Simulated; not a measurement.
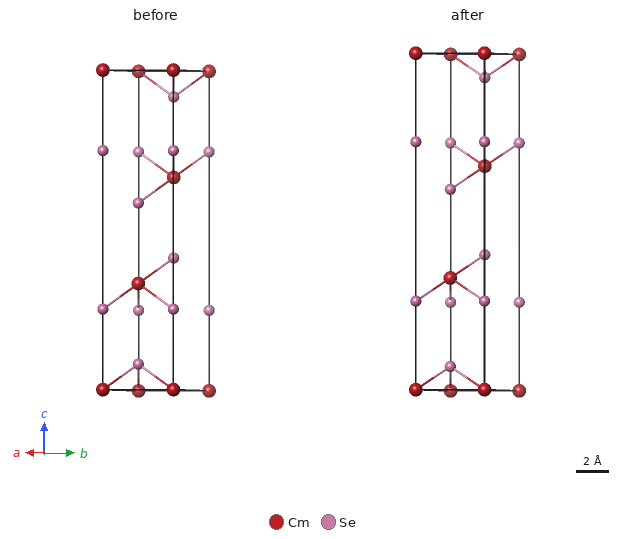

The structure of a crystal of CmSe2 (built on the CdCl2 type) (coarse preliminary run) before (left) and after (right) a relaxation, at one scale.

The picture is a ball-and-stick view of the conventional cell (3 times the calculation's cell), seen from a free direction. Lengths and directions refer to the drawn axes.

Level of theory: DFT PBE+U, scalar-relativistic, plane waves, PAW. (plane-wave cutoff 420 eV; k-point mesh 6 × 6 × 6; occupations gaussian; smearing width 0.05 eV; U Cm 4.0 eV; collinear spin; cell relaxed at fixed volume; force threshold 0.04 eV/Å; at most 40 steps)

Question: Describe what moved and what it gained.

Answer: The largest moves relative to the cell, 0.24 Å, are those of Se atoms. Cm stays in place. The drawn cell changes at constant volume: a = b 4.435 → 4.322 Å (−2.5 %), c 20.112 → 21.176 Å (+5.3 %). Some distances before and after: Cm–Se 3.038 → 2.903 Å. Bond angles that change, for instance: Cm–Se–Cm 93.7° → 96.2°, Se–Cm–Se 93.7° → 96.2°, Se–Cm–Se 86.3° → 83.8°. The space group stays R-3m (No. 166). After 4 accepted moves (5 points after the start) the energy has fallen by 0.219 eV per cell of the calculation. Largest force component: 0.86 eV/Å at the start, 0.00097 eV/Å at the end. Pressure: −4.55 GPa at the start and −0.28 GPa at the end. The SCF was repeated once at an unchanged geometry on a basis and grid sized afresh for the cell, which shifted the energy by 0.1 meV per cell of the calculation at most. The run may lie on a higher electronic state than the lowest, so the end point isn't shown to be the ground-state structure.

Cost: the PBE+U fixed-volume relaxation behind this (3 atoms in its input) took 59 s of wall time on 2 threads (processor not recorded). The program was a development build.
